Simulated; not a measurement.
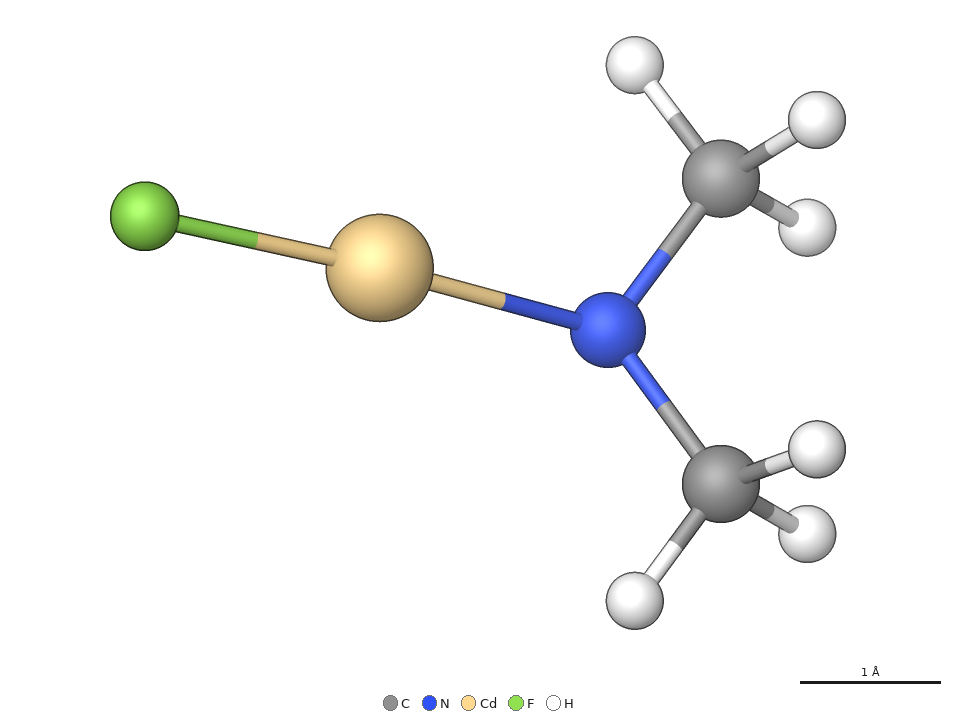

The structure as it stands in the input.

Input:

```yaml
crystal:
  periodic: [false, false, false]
  atoms:
    - {symbol: C, position_ang: [-1.140348, -0.542278, 0.450319]}
    - {symbol: N, position_ang: [-0.066933, -0.022084, -0.362199]}
    - {symbol: C, position_ang: [1.198235, -0.623074, -0.014114]}
    - {symbol: Cd, position_ang: [-0.091286, 1.921837, -0.823020]}
    - {symbol: F, position_ang: [-0.150962, 3.755403, -1.442525]}
    - {symbol: H, position_ang: [-1.015286, -0.365918, 1.532163]}
    - {symbol: H, position_ang: [-1.209040, -1.631949, 0.313700]}
    - {symbol: H, position_ang: [-2.103349, -0.120492, 0.151117]}
    - {symbol: H, position_ang: [1.507574, -0.453066, 1.031131]}
    - {symbol: H, position_ang: [1.999837, -0.262271, -0.663766]}
    - {symbol: H, position_ang: [1.137057, -1.713008, -0.152207]}
basis:
  gaussian: {orbitals: def2-SVP}
hamiltonian: {xc: {name: r2SCAN}, dispersion: d4}
md: {timestep: 1 fs, n_steps: 30, ensemble: nvt_langevin, temperature: 1000, initial_velocities: maxwell_boltzmann, friction: 0.01, seed: 30}
```

Command:

```sh
dft run in.yaml --threads 4 --pin off --events-out ev --progress --plain --max-ram 11315MiB
```

Result (its end):

```
mean field -10935.00424008 eV, -401.8539938107 hartree, gradient 2.8e-5 eV, S^2 0.000000; 1 other end points of the search recorded, 0 dependent functions left out
the calculation of the forces begins
reference -10935.00425510 eV, -401.8539943628 hartree; 27, 27 occupied and 90, 90 virtual orbitals, 1292 factors
md step    30: t =    30.00 fs  T =   706.6 K  F+E_penalty+E_count = -10935.05708455 eV  E_kin = 1.004649 eV  (33 SCF iters, 3 dispersion substeps)
Total energy: -10935.05709957 eV, -401.8559363615 hartree
Atom 0 at    -0.984433    -0.460276     0.390564 Å, force     0.316419    -0.819002     3.561995 eV/Å
Atom 1 at     0.167542    -0.079026    -0.358645 Å, force     2.154256    -0.182854     0.049176 eV/Å
Atom 2 at     1.467268    -0.779048     0.034663 Å, force     0.510200     0.633026     0.991102 eV/Å
Atom 3 at    -0.096116     1.884212    -0.824416 Å, force     0.809291    -0.221804    -0.274928 eV/Å
Atom 4 at    -0.231074     3.684419    -1.519427 Å, force    -0.145041    -0.068505     0.108256 eV/Å
Atom 5 at    -1.265427     0.111947     1.419650 Å, force     0.897946    -0.712241    -1.532836 eV/Å
Atom 6 at    -0.858135    -1.539345     0.793767 Å, force    -0.520287     1.103994    -0.892911 eV/Å
Atom 7 at    -1.881457    -0.311280    -0.180409 Å, force    -0.939195    -0.354438    -0.755046 eV/Å
Atom 8 at     2.050245    -0.420928     1.027296 Å, force    -1.729492    -0.719764    -1.302424 eV/Å
Atom 9 at     2.378436    -0.724827    -0.653519 Å, force    -1.589334     0.331285    -0.201432 eV/Å
Atom 10 at     1.219603    -1.887963     0.098482 Å, force     0.235236     1.010303     0.249048 eV/Å
Dipole moment:     0.033386    -0.427160     0.255511 e Å
```

Self-consistency was reached.

The run behind this (11 atoms in its input) took 49 s on 4 threads of Intel Xeon Platinum 8488C. The host was shared, and the program was a development build.
